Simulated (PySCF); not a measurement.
Geometry relaxation of CH2BrF

- system: CH2BrF (Bromofluoromethane), SMILES FCBr
- method: PBE0-D3(BJ)/def2-SVP geometry optimisation, gas phase (PySCF 2.14.0)

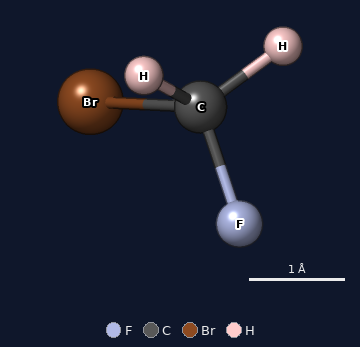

*The starting structure (ball-and-stick view, seen at a tilt).*

Bond lengths as drawn: Br–C 1.93 Å, C–F 1.31 Å and C–H 1.08 to 1.10 Å.

Input
```
{"job": {"xc": "PBE0", "basis": "def2-SVP", "d3": "d3bj", "grid": 1, "maxiter": 30, "shake": 0.01, "kind": "geom"}, "charge": 0, "multiplicity": 1}
F     -0.777310     1.017850    -0.354980
C     -0.155900    -0.076670     0.014960
Br     1.753020     0.219880    -0.044780
H     -0.394520    -0.313400     1.042290
H     -0.391710    -0.881630    -0.695370
```

The first line tells a small driver script what to run in PySCF; the rest is the geometry in Å.

Run on 1 CPU thread, shared host.

Launched with:
```bash
OMP_NUM_THREADS=1 python <driver script> task.json out
```

The program's output
```
step   0  E = -2712.43472341  max force = 0.025168
step   1  E = -2712.43611126  max force = 0.006115
step   2  E = -2712.43620157  max force = 0.001738
step   3  E = -2712.43620856  max force = 0.000738
step   4  E = -2712.43621105  max force = 0.000265
optimisation converged
```

Trajectory as extended XYZ (Å, eV, eV/Å), 5 frames, from step=0 to step=4
```
5
Properties=species:S:1:pos:R:3:forces:R:3 step=0 energy=-73809.10831
F    -0.7773    1.0178   -0.3550   -0.8750   1.2942  -0.3640
C    -0.1559   -0.0767    0.0150    0.5865  -0.5912  -0.3904
Br    1.7530    0.2199   -0.0448    0.3029  -0.1393   0.0088
H    -0.3945   -0.3134    1.0423   -0.1397  -0.3503   0.5801
H    -0.3917   -0.8816   -0.6954    0.1254  -0.2134   0.1655
5
Properties=species:S:1:pos:R:3:forces:R:3 step=1 energy=-73809.14608
F    -0.6314    0.9963   -0.4435    0.2235  -0.3145   0.0821
C     0.0222   -0.1273   -0.0756   -0.1325   0.2276   0.1189
Br    1.9466    0.0987   -0.1779   -0.0872   0.0256  -0.0232
H    -0.2046   -0.3729    0.9747    0.0117   0.0486  -0.1175
H    -0.2323   -0.9583   -0.7459   -0.0155   0.0127  -0.0603
5
Properties=species:S:1:pos:R:3:forces:R:3 step=2 energy=-73809.14854
F    -0.6224    0.9911   -0.4410    0.0344  -0.0606   0.0352
C     0.0224   -0.1295   -0.0714   -0.0690   0.0894  -0.0440
Br    1.9409    0.1026   -0.1817    0.0308  -0.0011   0.0016
H    -0.2066   -0.3726    0.9752    0.0020  -0.0109  -0.0012
H    -0.2339   -0.9549   -0.7494    0.0019  -0.0168   0.0084
5
Properties=species:S:1:pos:R:3:forces:R:3 step=3 energy=-73809.14873
F    -0.6227    0.9915   -0.4376    0.0131  -0.0216   0.0087
C     0.0218   -0.1287   -0.0722   -0.0330   0.0379  -0.0168
Br    1.9419    0.1028   -0.1827    0.0104  -0.0025  -0.0011
H    -0.2057   -0.3740    0.9740    0.0052  -0.0125   0.0085
H    -0.2348   -0.9549   -0.7497    0.0043  -0.0013   0.0008
5
Properties=species:S:1:pos:R:3:forces:R:3 step=4 energy=-73809.14879
F    -0.6235    0.9923   -0.4336   -0.0052   0.0082   0.0021
C     0.0208   -0.1277   -0.0723    0.0052  -0.0137   0.0000
Br    1.9421    0.1027   -0.1850   -0.0007   0.0004  -0.0010
H    -0.2037   -0.3776    0.9737    0.0011  -0.0003   0.0018
H    -0.2354   -0.9531   -0.7510   -0.0005   0.0053  -0.0029
```

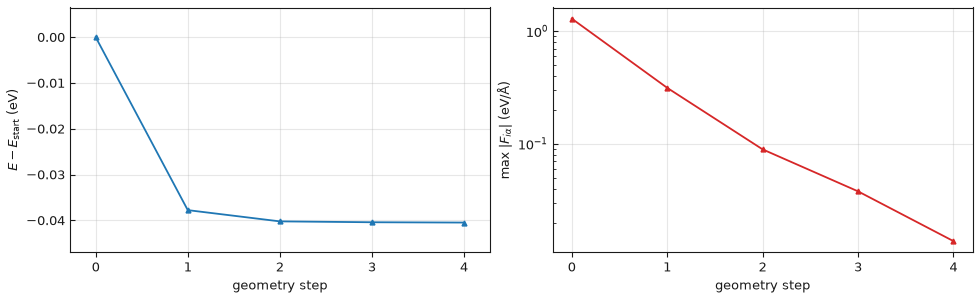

*Progress of the relaxation, step by step (steps are counted from 0).*

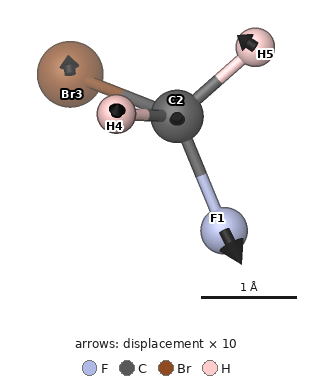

*The starting structure with the displacements as black arrows, magnified 10 times (ball-and-stick view, seen at a tilt). The two geometries are laid on each other by the best rigid fit.*

F1 moves most after the best rigid fit: 0.042 Å. By element the largest moves are F 0.042 Å, H 0.024 Å, Br 0.022 Å, C 0.014 Å. Among the contacts that change: F1–C2 1.312 → 1.342 Å, C2–H4 1.081 → 1.099 Å, C2–Br3 1.933 → 1.938 Å. Among the angles that change: H4–C2–H5 114.0° → 111.7°. After 4 geometry steps the energy has fallen by 0.040 eV. The largest force component goes from 1.3 to 0.014 eV/Å. (Atoms are counted from 1 in the order of the input.)

Summary

| quantity | value |
| --- | --- |
| outcome | converged |
| total energy | −2712.436211 hartree |
| dipole moment | 1.77 D |
| point group | Cs |
| wall time | 5.9 s |
| peak memory | 0.3 GiB |

Hardware: one thread of Arm Neoverse V2. The machine was shared with other jobs.
